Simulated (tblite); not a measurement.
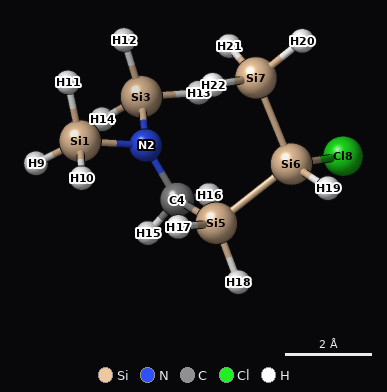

This is the input geometry for a relaxation of CH₁₄ClNSi₅. Style: ball-and-stick. Shown at a tilt.

Level of theory: tblite 0.8.0, GFN2-xTB geometry optimisation, gas phase.

```xyz
22

Si   -2.2463   -0.2532    1.0833
N    -1.1145    0.4693   -0.0045
Si   -1.3038    2.1587    0.2600
C    -0.8345   -0.0637   -1.3584
Si    0.3439   -1.5343   -1.3657
Si    2.4525   -0.8615   -0.8008
Si    2.4414   -0.2737    1.4090
Cl    3.0905    0.6957   -1.9822
H    -3.6234    0.0691    0.6327
H    -2.0728   -1.7161    1.0131
H    -2.0018    0.1726    2.4787
H    -1.1677    2.5128    1.6898
H    -0.2365    2.8234   -0.4978
H    -2.6159    2.5833   -0.3019
H    -1.7738   -0.3331   -1.8537
H    -0.3707    0.6986   -1.9694
H    -0.1231   -2.6239   -0.4747
H     0.3668   -2.1056   -2.7503
H     3.4234   -1.9704   -1.0276
H     3.8354   -0.0894    1.9184
H     1.7088    1.0025    1.6620
H     1.8118   -1.3417    2.2390
```

Where does the relaxation end?

Answer. Over 164 geometry steps the energy falls by 0.496 eV. The largest move after the best rigid fit is that of H14, 0.86 Å. By element the largest moves are H 0.86 Å, Si 0.48 Å, C 0.39 Å, Cl 0.38 Å, N 0.15 Å. Among the contacts that change: Si1–Si3 2.717 → 3.090 Å, Si6–Si7 2.287 → 2.330 Å, Si5–Si6 2.284 → 2.325 Å, C4–Si5 1.885 → 1.915 Å. Bond angles that change, for instance: Si1–N2–Si3 104.0° → 125.9°, Si5–Si6–Si7 108.1° → 120.9°, Si6–Si5–H18 109.1° → 116.8°. Among other motions, groups turn about C4–Si5 by about 25°, Si1–N2 by about 25°, N2–Si3 by about 20°. The run took 2 s on 1 thread of AMD EPYC 9R45 96-Core Processor, with other jobs on the host.

History of the run:

| step | E − E(0), eV |
| --- | --- |
| 0 | 0.0000 |
| 1 | -0.0821 |
| 2 | -0.1320 |
| 3 | -0.1565 |
| 4 | -0.1996 |
| 5 | -0.2305 |
| 6 | -0.2533 |
| 7 | -0.2660 |
| 8 | -0.2775 |
| 9 | -0.2891 |
| 10 | -0.3018 |
| 18 | -0.3682 |
| 26 | -0.3962 |
| 34 | -0.4218 |
| 42 | -0.4468 |
| 51 | -0.4639 |
| 59 | -0.4715 |
| 67 | -0.4765 |
| 75 | -0.4787 |
| 83 | -0.4813 |
| 91 | -0.4832 |
| 99 | -0.4842 |
| 107 | -0.4859 |
| 115 | -0.4895 |
| 123 | -0.4922 |
| 132 | -0.4937 |
| 140 | -0.4941 |
| 148 | -0.4947 |
| 156 | -0.4954 |
| 164 | -0.4958 |

Final geometry:

```xyz
22

Si   -1.9672   -0.4738    1.2026
N    -1.2499    0.4680   -0.0631
Si   -0.9007    2.1674    0.0036
C    -1.2119   -0.1385   -1.3916
Si    0.2039   -1.4054   -1.6341
Si    2.1748   -0.7250   -0.6048
Si    2.2108   -0.1613    1.6552
Cl    2.9604    0.8584   -1.6613
H    -3.3974   -0.6877    0.9352
H    -1.2908   -1.7766    1.2361
H    -1.7685    0.2646    2.4422
H    -0.8442    2.5300    1.4140
H     0.3829    2.3803   -0.6714
H    -1.9416    2.9363   -0.6936
H    -2.1709   -0.6230   -1.6010
H    -1.1049    0.6513   -2.1387
H    -0.2149   -2.6966   -1.0659
H     0.2569   -1.6290   -3.0901
H     3.1885   -1.7715   -0.8582
H     3.5656   -0.1802    2.2260
H     1.6734    1.1715    1.9343
H     1.4356   -1.1398    2.4238
```

After the run, drawn alike:

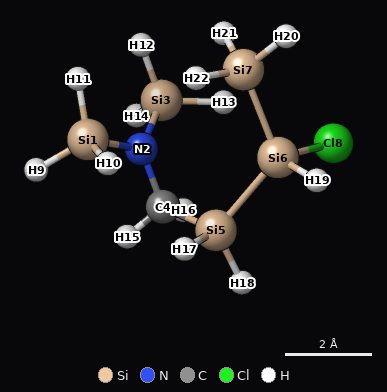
